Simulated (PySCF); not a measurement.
# Atomic calculation for At

At, configuration 1s2 2s2 2p6 3s2 3p6 3d10 4s2 4p6 4d10 4f14 5s2 5p6 5d10 6s2 6p5, multiplicity 2. Computed at this level: unrestricted LDA, aug-cc-pwCVTZ-DK3 plus 1 even-tempered diffuse shell per l, spin-free X2C-1e, Gaussian nucleus (PySCF).

### Output (extracts)
```
damping factor = 0
level_shift factor = 0
DIIS = <class 'pyscf.scf.diis.CDIIS'>
diis_start_cycle = 1
diis_space = 10
diis_damp = 0
SCF conv_tol = 1e-09
SCF conv_tol_grad = None
number electrons alpha = 43  beta = 42
XC functionals = LDA,VWN
    P. A. M. Dirac.,  Math. Proc. Cambridge Philos. Soc. 26, 376 (1930)
    F. Bloch.,  Z. Phys. 57, 545 (1929)
    S. H. Vosko, L. Wilk, and M. Nusair.,  Can. J. Phys. 58, 1200 (1980)
cycle= 1 E= -22857.6268424232  delta_E= -0.0333  |g|= 0.247  |ddm|= 2.37
cycle= 2 E= -22857.6283873263  delta_E= -0.00154  |g|= 0.157  |ddm|= 0.459
cycle= 3 E= -22857.6294774609  delta_E= -0.00109  |g|= 0.0194  |ddm|= 0.165
cycle= 4 E= -22857.6295283896  delta_E= -5.09e-05  |g|= 0.00239  |ddm|= 0.0188
cycle= 5 E= -22857.6295304523  delta_E= -2.06e-06  |g|= 0.00026  |ddm|= 0.00486
cycle= 6 E= -22857.6295304818  delta_E= -2.95e-08  |g|= 1.28e-05  |ddm|= 0.000525
cycle= 7 E= -22857.6295304819  delta_E= -9.46e-11  |g|= 2.46e-06  |ddm|= 4.06e-05
converged SCF energy = -22857.6295304819  <S^2> = 0.75132115  2S+1 = 2.0013207
```

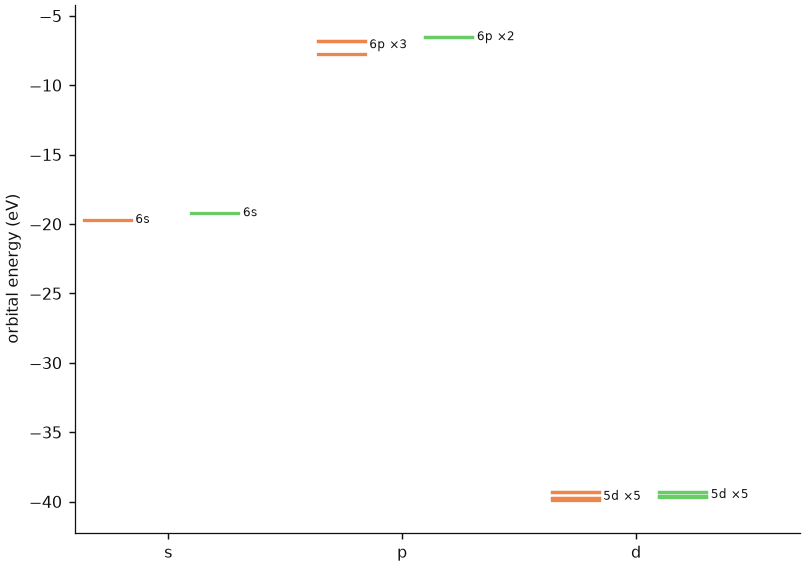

Fig. 1: Orbital energies of the mean field, from the top down to −39.9 eV, by angular momentum, α spin at the left of each column and β at the right; ×n counts the orbitals under one label. Empty levels that the record names by l alone aren't drawn. The highest filled orbital is 6p β at −6.54 eV, the lowest empty one p β at −6.68 eV.

### Input file
```python
from pyscf import gto, scf, dft, mp, cc
import basis_set_exchange as bse
mol = gto.M(atom="At 0 0 0", charge=0, spin=1, symmetry="D2h",
            basis=gto.basis.parse(bse.get_basis("aug-cc-pwCVTZ-DK3", elements=["At"], fmt="nwchem", header=False, augment_diffuse=1)),
            nucmod="G")
mf = dft.UKS(mol, xc="LDA,VWN").sfx2c1e()
mf.irrep_nelec = {'Ag': (12, 12), 'B1g': (3, 3), 'B2g': (3, 3), 'B3g': (3, 3), 'Au': (1, 1), 'B1u': (7, 7), 'B2u': (7, 7), 'B3u': (7, 6)}
mf.kernel()
```

The script is an equivalent of what the driver set up; the driver started from orbitals of its own, so the log can be shorter than this script's would be, and it computed the properties (radii, ⟨L²⟩, response) afterwards. It held the occupations shell by shell, which the script's counts by irreducible representation don't always enforce.

Launched within a batch (the task file carries these settings):
```bash
OMP_NUM_THREADS=1 python <driver script> TASK.json OUT
```

### Results in brief

- outcome: converged
- total energy: −22857.6295 hartree
- ⟨S²⟩: 0.751
- ⟨L²⟩: 2.02
- SCF iterations: 7
- hardware: 1 thread of Intel Xeon, 11 GiB of memory available, shared host
- wall time: 2 s

### Notes

The driver held the occupations shell by shell, and empty p levels lie below the filled 6p.
